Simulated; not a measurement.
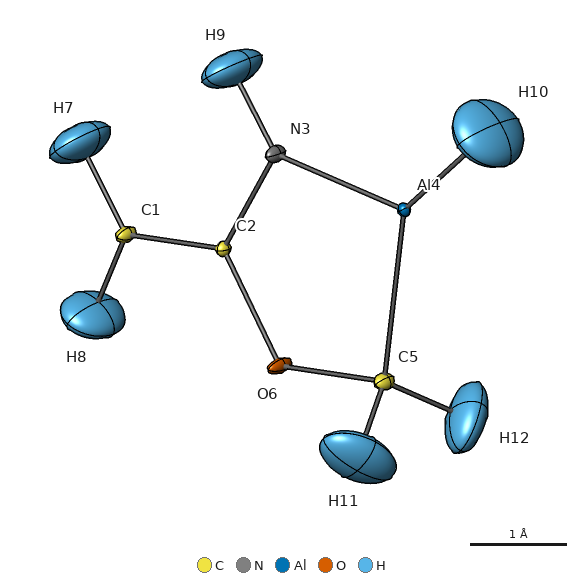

Displacement ellipsoids at the 50 % level, enlarged 1.5 times, from the internal vibrations of the free molecule (harmonic, no overall translation or rotation; no half-axis is drawn under 0.075 Å). Vibrations computed with RKS PBE0-D4/def2-TZVP. Temperature: 0 K (zero-point motion alone).

**Which atom has the largest mean-square displacement?**

H10, with U_eq = 0.0258 Å².

**Does H9 move more along its bond or across it?**

Across it: the root-mean-square amplitude is 0.075 Å along the bond and up to 0.176 Å across, since bending and torsion are softer than stretching.

List U_eq and the three principal root-mean-square amplitudes for each kind of atom.

| atom | U_eq (Å²) | rms amplitudes (Å) |
| --- | --- | --- |
| C1 | 0.0022 | 0.036, 0.037, 0.062 |
| C2 | 0.0013 | 0.032, 0.035, 0.042 |
| N3 | 0.0022 | 0.031, 0.038, 0.064 |
| Al4 | 0.00074 | 0.022, 0.029, 0.030 |
| C5 | 0.0022 | 0.036, 0.041, 0.060 |
| O6 | 0.0028 | 0.029, 0.036, 0.078 |
| H7 | 0.0178 | 0.078, 0.136, 0.170 |
| H8 | 0.0183 | 0.078, 0.137, 0.174 |
| H9 | 0.0171 | 0.075, 0.121, 0.176 |
| H10 | 0.0258 | 0.095, 0.170, 0.198 |
| H11, H12 | 0.0203 | 0.083, 0.130, 0.193 |

Run time: the PBE0-D4/def2-TZVP vibrational analysis behind this (12 atoms in its input) needed 4 min on 4 threads of Arm Neoverse V2. The host was shared with other jobs. The program was a development build.
